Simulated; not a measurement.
# KBF3: from a guess to a relaxed structure

Aim: relax a trial structure of KBF3 and see where it ends.

Program: an electronic-structure code. Level of theory: DFT PBE, scalar-relativistic, plane waves, PAW. These are calculated values, not measurements.

## 1. The structure to begin with

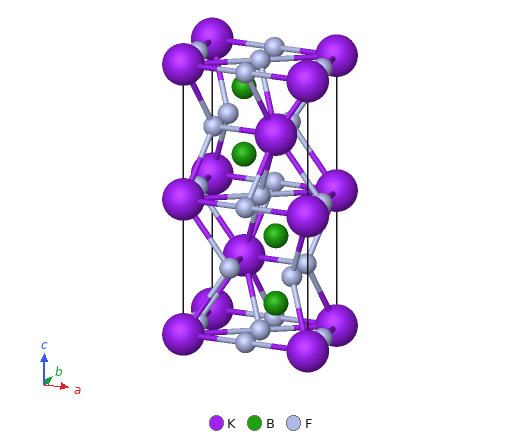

Start, viewed slightly off an axis; potassium purple, boron green, fluorine light blue. Atoms on the faces are drawn again on the opposite ones.

As a file:

```cif
data_structure
_symmetry_space_group_name_H-M 'P 1'
_symmetry_Int_Tables_number 1
_cell_length_a 5.7172
_cell_length_b 5.7173
_cell_length_c 9.6050
_cell_angle_alpha 90.000
_cell_angle_beta 90.000
_cell_angle_gamma 120.000
_cell_volume 271.90
loop_
_atom_site_label
_atom_site_type_symbol
_atom_site_fract_x
_atom_site_fract_y
_atom_site_fract_z
_atom_site_occupancy
K1 K 0.00000 0.00000 0.00000 1
K2 K 0.33333 0.66667 0.25000 1
K3 K 0.00000 0.00000 0.50000 1
K4 K 0.66667 0.33333 0.75000 1
B1 B 0.66667 0.33333 0.12500 1
B2 B 0.66667 0.33333 0.37500 1
B3 B 0.33333 0.66667 0.62500 1
B4 B 0.33333 0.66667 0.87500 1
F1 F 0.50000 0.00000 0.00000 1
F2 F 0.00000 0.50000 0.00000 1
F3 F 0.50000 0.50000 0.00000 1
F4 F 0.83333 0.66667 0.25000 1
F5 F 0.33333 0.16667 0.25000 1
F6 F 0.83333 0.16667 0.25000 1
F7 F 0.50000 0.00000 0.50000 1
F8 F 0.00000 0.50000 0.50000 1
F9 F 0.50000 0.50000 0.50000 1
F10 F 0.16667 0.33333 0.75000 1
F11 F 0.66667 0.83333 0.75000 1
F12 F 0.16667 0.83333 0.75000 1
```

Recipe of the guess: perovskite family, AX3 layers stacked ABAC|A (P6_3/mmc, No. 194). Its size is a rough estimate.

## 2. Probe: one point on a coarse mesh

Input file input.yaml:

```yaml
crystal:
  lattice:
    - [5.71725, 0.0, 0.0]
    - [-2.858625, 4.95128374, 0.0]
    - [0.0, 0.0, 9.60498]
  atoms:
    - { symbol: K, position: [0.0, 0.0, 0.0] }
    - { symbol: K, position: [0.33333333, 0.66666667, 0.25] }
    - { symbol: K, position: [0.0, 0.0, 0.5] }
    - { symbol: K, position: [0.66666667, 0.33333333, 0.75] }
    - { symbol: B, position: [0.66666667, 0.33333333, 0.125] }
    - { symbol: B, position: [0.66666667, 0.33333333, 0.375] }
    - { symbol: B, position: [0.33333333, 0.66666667, 0.625] }
    - { symbol: B, position: [0.33333333, 0.66666667, 0.875] }
    - { symbol: F, position: [0.5, 0.0, 0.0] }
    - { symbol: F, position: [0.0, 0.5, 0.0] }
    - { symbol: F, position: [0.5, 0.5, 0.0] }
    - { symbol: F, position: [0.83333333, 0.66666667, 0.25] }
    - { symbol: F, position: [0.33333333, 0.16666667, 0.25] }
    - { symbol: F, position: [0.83333333, 0.16666667, 0.25] }
    - { symbol: F, position: [0.5, 0.0, 0.5] }
    - { symbol: F, position: [0.0, 0.5, 0.5] }
    - { symbol: F, position: [0.5, 0.5, 0.5] }
    - { symbol: F, position: [0.16666667, 0.33333333, 0.75] }
    - { symbol: F, position: [0.66666667, 0.83333333, 0.75] }
    - { symbol: F, position: [0.16666667, 0.83333333, 0.75] }
basis:
  ecutwfc: 420
kpoints:
  mp_grid: { grid: [6, 6, 2] }
hamiltonian:
  xc: pbe
scf:
  occupations: { method: gaussian, width: 0.1 }
  lower_state_search: "off"
output:
  forces: true
  stress: true
  eigenvalues: true
```

Launch:

```
$ dft run input.yaml --threads 1 --pin off --max-ram 2560MiB --backend cpu --events-out ev --progress --plain --runs-dir out
```

The log of the run:

```text
Warning: RAYON_NUM_THREADS=1 ignored (pool sized by the plan → 1); use --threads N
Engine: dft, x86_64-unknown-linux-gnu
Pseudopotentials: kind: paw
Pseudopotential: K, paw, valence charge 9, recommended cutoff 420 eV (normal), K.paw
Pseudopotential: B, paw, valence charge 3, recommended cutoff 420 eV (normal), B.paw
Pseudopotential: F, paw, valence charge 7, recommended cutoff 420 eV (normal), F.paw
Functional definition: PBE
  parameter kappa = 0.804
  parameter beta = 0.06672455060314922
  exchange = pbe_x(kappa = kappa, mu = beta*pi^2/3)
  correlation = pbe_c(beta = beta)
Crystal: 20 atoms, lattice volume = 271.895 Å³
Basis set: ecut = 420 eV, 5325 PW (Γ), exchange–correlation on 80×80×144 points (8 copies of the dense FFT grid, shifted against one another)
Bands: 86, of which v1, the nominal top of the filled ones, is band 66 counted from 1 (65 counted from 0)
Symmetry: 24 space group operations
Space group: P63/mmc (ITA 194), of the structure as read, at distance tolerance 6.5e-5 Å
k-points: 14 of 72
Non-local potential: K, projectors of the file, l = 0: 3, l = 1: 2, l = 2: 2
Non-local potential: B, projectors of the file, l = 0: 2, l = 1: 2, l = 2: 1
Non-local potential: F, projectors of the file, l = 0: 2, l = 1: 2, l = 2: 1
PAW form: soft (Blöchl's): semilocal exchange-correlation on the pseudo side does not see the compensation charge
PAW one-centre angular grid: K, 110 points (default); XC on 64 Gauss nodes
PAW one-centre angular grid: B, 110 points (default); XC on 64 Gauss nodes
PAW one-centre angular grid: F, 110 points (default); XC on 64 Gauss nodes
Initial density: superposition of atomic densities (neutral atoms: chi_scale 0, normalization atom), corrected by the library's trained network
Initial wavefunctions: pseudopotential atomic-orbital guess
Functional: x = pbe(κ = 0.804, μ = 0.2195149727645171), c = pbe(β = 0.06672455060314922)
SCF iter   1: F=—  HF=-16471.076692 eV  |F-HF|=—  |Δ(HF+E_count)|=         —  Δρ=3.95e-3  dr2=5.15e-2  ethr=1.77e-3  ⟨swp⟩=5.1  Hψ=4722  notcnv=0  defer=79
preconditioner: auto → LDOS  [insulator: Δε(μ)=0.164 eV  Ē_g=14.748 eV  σ=0.100 eV  W_gap=0.75  n_scr=66 (ndim 8)  ℏωp=25.1 eV  f_vac=0.035  D(μ)=1.26/eV (n_scr^D=2)  ε∞_Penn≈3.9  β→1.0]
SCF iter   2: F=—  HF=-16471.071132 eV  |F-HF|=—  |Δ(HF+E_count)|=   5.56e-3  Δρ=3.01e-3  dr2=2.87e-2  ethr=3.90e-5  ⟨swp⟩=2.0  Hψ=2206  notcnv=0  defer=150
SCF iter   3: F=—  HF=-16471.064711 eV  |F-HF|=—  |Δ(HF+E_count)|=   6.42e-3  Δρ=5.24e-4  dr2=4.25e-4  ethr=2.17e-5  ⟨swp⟩=2.1  Hψ=1504  notcnv=0  defer=39
automatic band count: iteration 3 solves 77 bands in place of 86: the levels show a gap, and the empty bands left out lie too high to hold charge; the band table lists the bands solved (type scf.n_extra_bands for more)
SCF iter   4: F=—  HF=-16471.064663 eV  |F-HF|=—  |Δ(HF+E_count)|=   4.82e-5  Δρ=1.21e-4  dr2=2.38e-5  ethr=3.22e-7  ⟨swp⟩=2.1  Hψ=1885  notcnv=0  defer=39
SCF iter   5: F=—  HF=-16471.064764 eV  |F-HF|=—  |Δ(HF+E_count)|=   1.01e-4  Δρ=2.23e-5  dr2=9.04e-7  ethr=1.80e-8  ⟨swp⟩=2.0  Hψ=1894  notcnv=0  defer=39
SCF iter   6: F=-16471.064764 eV  HF=-16471.064764 eV  |F-HF|=3.34e-8  |Δ(HF+E_count)|=   4.68e-7  Δρ=6.36e-6  dr2=4.96e-8  ethr=7.58e-11  ⟨swp⟩=8.3  Hψ=4295  notcnv=0
SCF 1 converged in 6 iterations: F = -16471.064764 eV  dr2 = 4.96e-8
SCF converged after 6 iterations
Free energy (F): -16471.064764 eV
Harris-Foulkes:  -16471.064764 eV  (|F-HF|=3.34e-8)
Internal energy: -16471.057173 eV  (E = F + TS)
E sigma→0 (E₀):  -16471.060969 eV
Entropy (-TS):   -0.007592 eV (-0.380 meV/atom)
Fermi energy:    4.554757 eV
--- Per-component energies (eV) ---
  E_band       = -869.386389
  E_kinetic    = 3605.193263
  E_local      = -8928.931441  (includes V_loc(G=0)·N_el)
  E_nonlocal   = 986.214489
  E_hartree    = 3194.340720
  E_xc         = -1608.136033
  E_vxc        = -2014.824121  (∫ρ·V_xc dr)
  E_paw        = -5836.480907  (= ΣΔE_a)
  E_vpaw       = -905.729520  (= ΣTr[D̂ρ^β])
  E_aug_tail   = 0.024701  (compensation charges beyond the density's cutoff)
  E_ewald      = -7883.281964
  E_smearing   = -0.007592  (= −TS)
  E_closure    = 0.000000  (closes the sum)
  Σ components = -16471.064764   (vs F -16471.064764, Δ=0.00e0)
--- Forces (eV/Å), atoms counted from 1 ---
  atom   1  K      0.00000000     0.00000000     0.00000000
  atom   2  K     -0.00000000    -0.00000000     0.00000000
  atom   3  K      0.00000000     0.00000000     0.00000000
  atom   4  K      0.00000000     0.00000000     0.00000000
  atom   5  B     -0.00000000    -0.00000000    -0.76974581
  atom   6  B     -0.00000000    -0.00000000     0.76974581
  atom   7  B      0.00000000     0.00000000    -0.76974581
  atom   8  B     -0.00000000     0.00000000     0.76974581
  atom   9  F      0.00000000     0.00000000     0.00000000
  atom  10  F     -0.00000000     0.00000000     0.00000000
  atom  11  F      0.00000000    -0.00000000     0.00000000
  atom  12  F      0.00000000    -1.88919145     0.00000000
  atom  13  F      1.63608779     0.94459573     0.00000000
  atom  14  F     -1.63608779     0.94459573     0.00000000
  atom  15  F      0.00000000     0.00000000     0.00000000
  atom  16  F     -0.00000000     0.00000000     0.00000000
  atom  17  F     -0.00000000    -0.00000000     0.00000000
  atom  18  F      0.00000000     1.88919145     0.00000000
  atom  19  F     -1.63608779    -0.94459573     0.00000000
  atom  20  F      1.63608779    -0.94459573     0.00000000
  max |Σ_I F_I| component: 8.88e-16 eV/Å
--- Stress (GPa, compression-positive) ---
       -7.154311       0.000000       0.000000
        0.000000      -7.154311       0.000000
        0.000000       0.000000      -9.020608
  P = ⅓ Tr σ = -7.7764 GPa (-77.764 kbar)
--- Band table (eV; the first three rows and the last of 14) ---
  k-point 0: bands = ["-24.4550", "-24.4360", "-24.4207", "-24.4090", "-19.2565", "-19.1593", "-18.8845", "-18.8002", "-18.8002", "-18.7629", "-18.7629", "-18.7483", "-18.5095", "-18.5095", "-18.4700", "-18.4700", "-8.0638", "-8.0638", "-8.0510", "-8.0062", "-8.0062", "-7.9794", "-7.9794", "-7.9558", "-7.9260", "-7.9260", "-7.8973", "-7.8801", "-4.6797", "-4.2176", "-3.8803", "-2.4902", "-1.8847", "-1.7721", "-1.7721", "-1.7210", "-1.7210", "-1.0354", "-0.8877", "-0.8877", "-0.7058", "-0.7058", "-0.4219", "-0.4219", "-0.3259", "-0.0948", "-0.0948", "0.0875", "0.0875", "0.1516", "0.1516", "0.3048", "0.3048", "0.3629", "0.4183", "0.4741", "0.4741", "0.5058", "0.7206", "0.7770", "0.7770", "0.8204", "0.8204", "0.8730", "2.6847", "3.3318", "4.7420", "6.1086", "6.3941", "7.2508", "7.2508", "7.8726", "7.8726", "8.9497", "8.9761", "8.9761", "9.1655"]
  k-point 1: bands = ["-24.4473", "-24.4473", "-24.4131", "-24.4131", "-19.2162", "-19.2162", "-18.8082", "-18.8082", "-18.7828", "-18.7828", "-18.7828", "-18.7828", "-18.4885", "-18.4885", "-18.4885", "-18.4885", "-8.0415", "-8.0415", "-8.0415", "-8.0415", "-8.0016", "-8.0016", "-7.9463", "-7.9463", "-7.9463", "-7.9463", "-7.8897", "-7.8897", "-4.5592", "-4.5592", "-3.2005", "-3.2005", "-1.7508", "-1.7508", "-1.7508", "-1.7508", "-1.3290", "-1.3290", "-0.8478", "-0.8478", "-0.8478", "-0.8478", "-0.0936", "-0.0936", "-0.0936", "-0.0936", "-0.0050", "-0.0050", "0.0126", "0.0126", "0.0126", "0.0126", "0.3954", "0.3954", "0.3954", "0.3954", "0.4198", "0.4198", "0.7845", "0.7845", "0.7845", "0.7845", "0.8109", "0.8109", "3.0614", "3.0614", "5.1543", "5.1543", "7.5425", "7.5425", "7.5425", "7.5425", "7.6316", "7.6316", "9.3002", "9.3002", "9.3002"]
  k-point 2: bands = ["-24.4518", "-24.4354", "-24.4201", "-24.4105", "-19.2396", "-19.1463", "-18.8658", "-18.8258", "-18.8027", "-18.7830", "-18.7630", "-18.7316", "-18.5340", "-18.5101", "-18.4872", "-18.4690", "-8.0504", "-8.0380", "-8.0310", "-7.9976", "-7.9884", "-7.9798", "-7.9751", "-7.9352", "-7.9189", "-7.9104", "-7.9021", "-7.8798", "-4.5887", "-4.1221", "-3.8453", "-2.4052", "-2.1972", "-1.7903", "-1.7570", "-1.6957", "-1.5936", "-1.0004", "-0.9680", "-0.8446", "-0.7443", "-0.7439", "-0.4906", "-0.3728", "-0.3114", "-0.0650", "-0.0606", "-0.0480", "0.0412", "0.0710", "0.1507", "0.2000", "0.2816", "0.3004", "0.3126", "0.4152", "0.4399", "0.4814", "0.6405", "0.6700", "0.7160", "0.7618", "0.8019", "0.8178", "3.0103", "3.5583", "4.7952", "5.9386", "6.5594", "7.2480", "7.3469", "7.9297", "8.0290", "8.8426", "8.9324", "8.9584", "9.1786"]
  k-point 13: bands = ["-24.4350", "-24.4350", "-24.4188", "-24.4188", "-19.1202", "-19.1202", "-18.9045", "-18.9045", "-18.8156", "-18.8156", "-18.6483", "-18.6483", "-18.6414", "-18.6414", "-18.4915", "-18.4915", "-7.9758", "-7.9758", "-7.9628", "-7.9628", "-7.9434", "-7.9434", "-7.9269", "-7.9269", "-7.9023", "-7.9023", "-7.8651", "-7.8651", "-3.9860", "-3.9860", "-3.3192", "-3.3192", "-1.9628", "-1.9628", "-1.7716", "-1.7716", "-1.1297", "-1.1297", "-0.9101", "-0.9101", "-0.7381", "-0.7381", "-0.6847", "-0.6847", "-0.4484", "-0.4484", "-0.1925", "-0.1925", "-0.0414", "-0.0414", "-0.0024", "-0.0024", "0.2036", "0.2036", "0.2712", "0.2712", "0.3257", "0.3257", "0.4169", "0.4169", "0.6175", "0.6175", "0.6336", "0.6336", "4.4597", "4.4597", "4.8238", "4.8238", "7.3492", "7.3492", "7.7357", "7.7357", "8.3398", "8.3398", "9.0957", "9.0957", "9.3159"]
```

Run time: 15 s. Hardware: 1 thread of Intel Xeon at 2.70GHz, shared host; peak memory 0.64 GiB.

The probe gives pressure -7.8 GPa, largest force 1.89 eV/Å, gap on this mesh 0.16 eV. A cheap, loose relaxation comes first.

(Part 1 of 3 ends here.)
